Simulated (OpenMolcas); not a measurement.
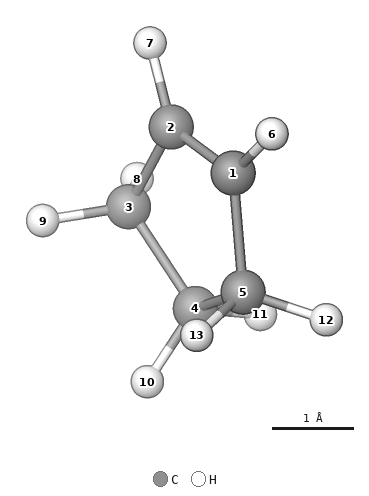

The structure as given in the input (ball-and-stick view, seen at a tilt; atoms are numbered from 1 in the order of the input).

## Run report: C5H8, single-point calculation (part 1 of 2)

The run: single-point calculation of C5H8, SMILES C1=CCCC1. Method and program: HF/ANO-S-MB, RHF (OpenMolcas 26.06).

The geometry comes from this level: GFN2-xTB.

Input file:
```
>>> EXPORT MOLCAS_PRINT=2

&gateway
  coord
  13
  bohr
  C     -1.45724340     2.04697024     0.46651669
  C     -1.34824400     0.21635474     2.15973019
  C      0.46260496    -1.82793208     1.40079728
  C      1.04690827    -1.21352543    -1.37889536
  C      0.26331444     1.56278461    -1.73408828
  H     -2.57683054     3.74075066     0.58658989
  H     -2.36342377     0.13734529     3.92093604
  H     -0.34340103    -3.71059063     1.63625716
  H      2.16188448    -1.72875925     2.57475184
  H      3.02514917    -1.52931756    -1.84722618
  H     -0.09520440    -2.41382277    -2.60494967
  H     -0.66985122     1.89006628    -3.54287744
  H      1.89429926     2.82967590    -1.63754217
  basis
  ANO-S-MB
  group
  NoSym

&seward

&scf
  prorbitals
  1 1
```

Machine: 1 thread of Arm Neoverse V2, 24 GiB of memory available, shared host.

Run as:
```bash
export MOLCAS_MEM=1860
pymolcas step1.inp > step1.log
```

The program's output:
```
--- Start Module: gateway ---

                                              &GATEWAY

                       available to each process: 1.9 GB of memory, 1 thread

++    Symmetry information:
      ---------------------

                    Character Table for C1

                             E
                    a        1  x, y, xy, Rz, z, xz, Ry, yz, Rx, I
--

++    Basis set information:
      ----------------------

      Basis set label: C.ANO-S...2S1P.

      Electronic valence basis set:
      ------------------
      Associated Effective Charge   6.000000 au
      Associated Actual Charge      6.000000 au
      Nuclear Model: Point charge

      Shell  nPrim  nBasis  Cartesian Spherical Contaminant
         s      10       2        X
         p       6       1        X

      Basis set label: H.ANO-S...1S.

      Electronic valence basis set:
      ------------------
      Associated Effective Charge   1.000000 au
      Associated Actual Charge      1.000000 au
      Nuclear Model: Point charge

      Shell  nPrim  nBasis  Cartesian Spherical Contaminant
         s       7       1        X
--

++    Molecular structure info:
      -------------------------

                    ************************************************
                    **** Cartesian Coordinates / bohr, angstrom ****
                    ************************************************

     Center  Label                x              y              z                     x              y              z
        1      C1              -1.457243       2.046970       0.466517             -0.771140       1.083210       0.246870
        2      C2              -1.348244       0.216355       2.159730             -0.713460       0.114490       1.142880
        3      C3               0.462605      -1.827932       1.400797              0.244800      -0.967300       0.741270
        4      C4               1.046908      -1.213525      -1.378895              0.554000      -0.642170      -0.729680
        5      C5               0.263314       1.562785      -1.734088              0.139340       0.826990      -0.917640
        6      H6              -2.576831       3.740751       0.586590             -1.363600       1.979520       0.310410
        7      H7              -2.363424       0.137345       3.920936             -1.250670       0.072680       2.074870
        8      H8              -0.343401      -3.710591       1.636257             -0.181720      -1.963560       0.865870
        9      H9               2.161884      -1.728759       2.574752              1.144020      -0.914820       1.362500
       10      H10              3.025149      -1.529318      -1.847226              1.600840      -0.809280      -0.977510
       11      H11             -0.095204      -2.413823      -2.604950             -0.050380      -1.277340      -1.378480
       12      H12             -0.669851       1.890066      -3.542877             -0.354470       1.000180      -1.874810
       13      H13              1.894299       2.829676      -1.637542              1.002420       1.497400      -0.866550

                    ***************************************
                    *    InterNuclear Distances / bohr    *
                    ***************************************

               1 C1            2 C2            3 C3            4 C4            5 C5            6 H6
    1 C1       0.000000
    2 C2       2.495998        0.000000
    3 C3       4.424202        2.834477        0.000000
    4 C4       4.506346        4.505905        2.906131        0.000000
    5 C5       2.835034        4.424005        4.622141        2.906558        0.000000
    6 H6       2.033909        4.050378        6.396196        6.445112        4.265619        0.000000
    7 H7       4.049795        2.034374        4.266129        6.445419        6.396165        4.914055
    8 H8       5.979837        4.087130        2.061429        4.154448        6.287751        7.849363
    9 H9       5.639049        4.034441        2.067742        4.140044        5.744992        7.504915
   10 H10      6.183452        6.183012        4.147946        2.057303        4.147484        8.067172
   11 H11      5.584598        5.584811        4.086616        2.061151        4.086605        7.363638
   12 H12      4.088991        5.981744        6.288552        4.154800        2.061463        4.910611
   13 H13      4.033922        5.635851        5.742349        4.139136        2.067473        5.076202

               7 H7            8 H8            9 H9           10 H10          11 H11          12 H12
    7 H7       0.000000
    8 H8       4.909874        0.000000
    9 H9       5.076709        3.329397        0.000000
   10 H10      8.067601        5.314108        4.509866        0.000000
   11 H11      7.364812        4.441964        5.691491        3.330631        0.000000
   12 H12      7.851671        7.635271        7.651145        5.312292        4.442228        0.000000
   13 H13      7.501568        7.648539        6.212435        4.508172        5.691070        3.329870

              13 H13
   13 H13      0.000000

                    *******************************************
                    *    InterNuclear Distances / angstrom    *
                    *******************************************

               1 C1            2 C2            3 C3            4 C4            5 C5            6 H6
    1 C1       0.000000
    2 C2       1.320825        0.000000
    3 C3       2.341187        1.499941        0.000000
    4 C4       2.384656        2.384422        1.537858        0.000000
    5 C5       1.500235        2.341082        2.445931        1.538084        0.000000
    6 H6       1.076298        2.143368        3.384721        3.410606        2.257268        0.000000
    7 H7       2.143059        1.076544        2.257538        3.410769        3.384705        2.600406
    8 H8       3.164393        2.162816        1.090861        2.198439        3.327335        4.153704
    9 H9       2.984056        2.134934        1.094202        2.190817        3.040119        3.971430
   10 H10      3.272142        3.271909        2.194999        1.088678        2.194754        4.268963
   11 H11      2.955242        2.955355        2.162544        1.090714        2.162538        3.896670
   12 H12      2.163801        3.165403        3.327759        2.198625        1.090879        2.598584
   13 H13      2.134660        2.982364        3.038720        2.190336        1.094060        2.686210

               7 H7            8 H8            9 H9           10 H10          11 H11          12 H12
    7 H7       0.000000
    8 H8       2.598193        0.000000
    9 H9       2.686479        1.761841        0.000000
   10 H10      4.269190        2.812105        2.386518        0.000000
   11 H11      3.897291        2.350586        3.011807        1.762494        0.000000
   12 H12      4.154925        4.040411        4.048811        2.811144        2.350726        0.000000
   13 H13      3.969659        4.047433        3.287479        2.385622        3.011585        1.762091

              13 H13
   13 H13      0.000000

                    **************************************
                    *    Valence Bond Angles / degree    *
                    **************************************
                          Atom centers                 Phi
                      2 C2       1 C1       5 C5       112.01
                      2 C2       1 C1       6 H6       126.50
                      5 C5       1 C1       6 H6       121.47
                      1 C1       2 C2       3 C3       112.04
                      1 C1       2 C2       7 H7       126.44
                      3 C3       2 C2       7 H7       121.51
                      2 C2       3 C3       4 C4       103.42
                      2 C2       3 C3       8 H8       112.23
                      2 C2       3 C3       9 H9       109.78
                      4 C4       3 C3       8 H8       112.39
                      4 C4       3 C3       9 H9       111.57
                      8 H8       3 C3       9 H9       107.47
                      3 C3       4 C4       5 C5       105.34
                      3 C3       4 C4      10 H10      112.25
                      3 C3       4 C4      11 H11      109.54
                      5 C5       4 C4      10 H10      112.21
                      5 C5       4 C4      11 H11      109.52
                     10 H10      4 C4      11 H11      107.94
                      1 C1       5 C5       4 C4       103.41
                      1 C1       5 C5      12 H12      112.29
                      1 C1       5 C5      13 H13      109.75
                      4 C4       5 C5      12 H12      112.39
                      4 C4       5 C5      13 H13      111.53
                     12 H12      5 C5      13 H13      107.51

           ***************************************************************
           *              Valence Dihedral Angles / degree               *
           ***************************************************************
                    Atom centers                       Phi1     Phi2     Theta
           5 C5       1 C1       2 C2       7 H7        112.01   126.44   178.49
           6 H6       1 C1       2 C2       7 H7        126.50   126.44     0.01
           2 C2       1 C1       5 C5       4 C4        112.01   103.41    12.00
           2 C2       1 C1       5 C5      12 H12       112.01   112.29   133.39
           2 C2       1 C1       5 C5      13 H13       112.01   109.75  -107.11
           6 H6       1 C1       5 C5      12 H12       121.47   112.29   -48.04
           6 H6       1 C1       5 C5      13 H13       121.47   109.75    71.46
           3 C3       2 C2       1 C1       5 C5        112.04   112.01    -0.06
           3 C3       2 C2       1 C1       6 H6        112.04   126.50  -178.54
           1 C1       2 C2       3 C3       4 C4        112.04   103.42   -11.91
           1 C1       2 C2       3 C3       8 H8        112.04   112.23  -133.28
           1 C1       2 C2       3 C3       9 H9        112.04   109.78   107.26
           7 H7       2 C2       3 C3       8 H8        121.51   112.23    48.09
           7 H7       2 C2       3 C3       9 H9        121.51   109.78   -71.36
           4 C4       3 C3       2 C2       7 H7        103.42   121.51   169.46
           2 C2       3 C3       4 C4       5 C5        103.42   105.34    18.45
           2 C2       3 C3       4 C4      10 H10       103.42   112.25   140.84
           2 C2       3 C3       4 C4      11 H11       103.42   109.54   -99.27
           8 H8       3 C3       4 C4      10 H10       112.39   112.25   -97.90
           8 H8       3 C3       4 C4      11 H11       112.39   109.54    21.99
           9 H9       3 C3       4 C4      10 H10       111.57   112.25    22.91
           9 H9       3 C3       4 C4      11 H11       111.57   109.54   142.80
           5 C5       4 C4       3 C3       8 H8        105.34   112.39   139.71
           5 C5       4 C4       3 C3       9 H9        105.34   111.57   -99.49
           3 C3       4 C4       5 C5      12 H12       105.34   112.39  -139.80
           3 C3       4 C4       5 C5      13 H13       105.34   111.53    99.39
          10 H10      4 C4       5 C5      12 H12       112.21   112.39    97.78
          10 H10      4 C4       5 C5      13 H13       112.21   111.53   -23.03
          11 H11      4 C4       5 C5      12 H12       109.52   112.39   -22.07
          11 H11      4 C4       5 C5      13 H13       109.52   111.53  -142.88
           4 C4       5 C5       1 C1       6 H6        103.41   121.47  -169.44
           1 C1       5 C5       4 C4       3 C3        103.41   105.34   -18.47
           1 C1       5 C5       4 C4      10 H10       103.41   112.21  -140.89
           1 C1       5 C5       4 C4      11 H11       103.41   109.52    99.25
--

            Nuclear Potential Energy            172.37274127 au

--- Stop Module: gateway /rc=_RC_ALL_IS_WELL_ ---

--- Start Module: seward ---

                                              &SEWARD

                       available to each process: 1.9 GB of memory, 1 thread
```

The OpenMolcas run behind this (13 atoms in its input) took 2.2 s on one thread of Arm Neoverse V2. The machine was shared, so the time is rough.
